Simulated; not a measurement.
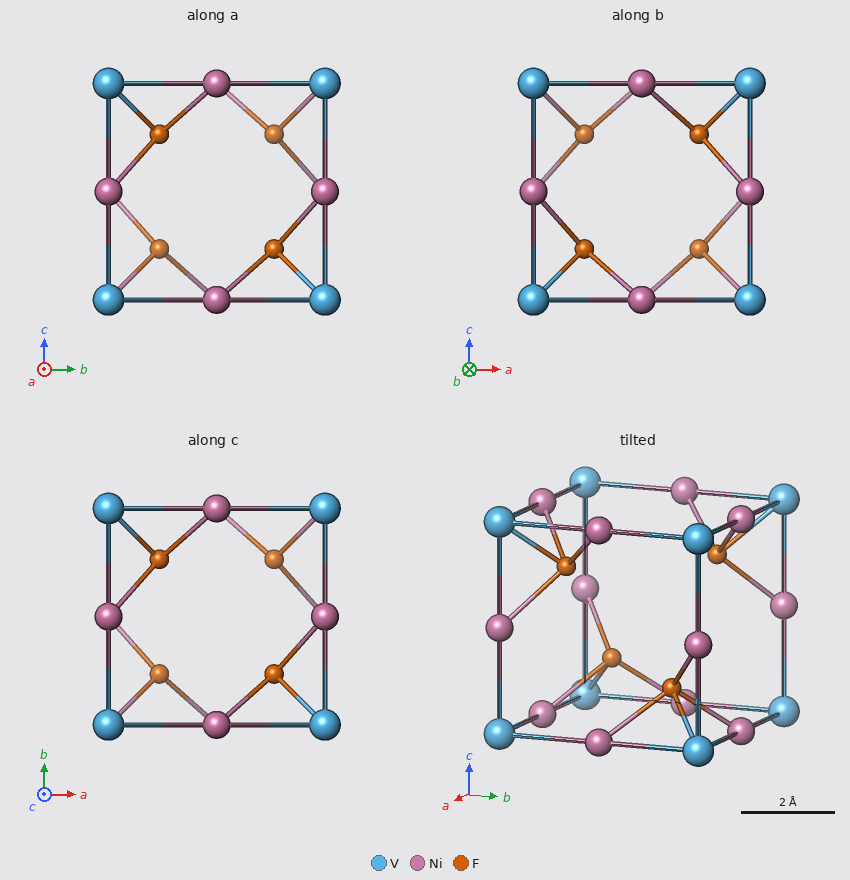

The crystal in a ball-and-stick representation, seen along the a axis, along the b axis, along the c axis and slightly off an axis. The conventional unit cell is outlined; an atom on or near a face, edge or corner is repeated at each equivalent position.

Lattice parameters: a = 4.692 Å, b = 4.692 Å, c = 4.692 Å, α = 90.00°, β = 90.00°, γ = 90.00°. Put a along x and b in the xy plane.

Q: Turn the picture into a POSCAR file, with free fractional coordinates to two decimals.

A:
```
V Ni F
1.0
     4.692    0.000    0.000
     0.000    4.692    0.000
     0.000    0.000    4.692
V Ni F
1 3 4
Direct
  0.00 0.00 0.00
  0.50 0.00 0.00
  0.00 0.50 0.00
  0.00 0.00 0.50
  0.23 0.23 0.23
  0.23 0.77 0.77
  0.77 0.77 0.23
  0.77 0.23 0.77
```

The geometry is that of a generated cell, made by putting these elements into a known structure type (the compound may or may not exist in this form), without relaxation. The program was used for an electronic-structure calculation on it.

At this level of theory the cell isn't at rest (compressed, at 15 GPa and force components up to 1.2 eV/Å), so its distances can differ from those at equilibrium, the more so the softer the solid.

The run behind this (8 atoms in its input) needed 2.8 min on 4 threads (processor not recorded). The program was a development build.
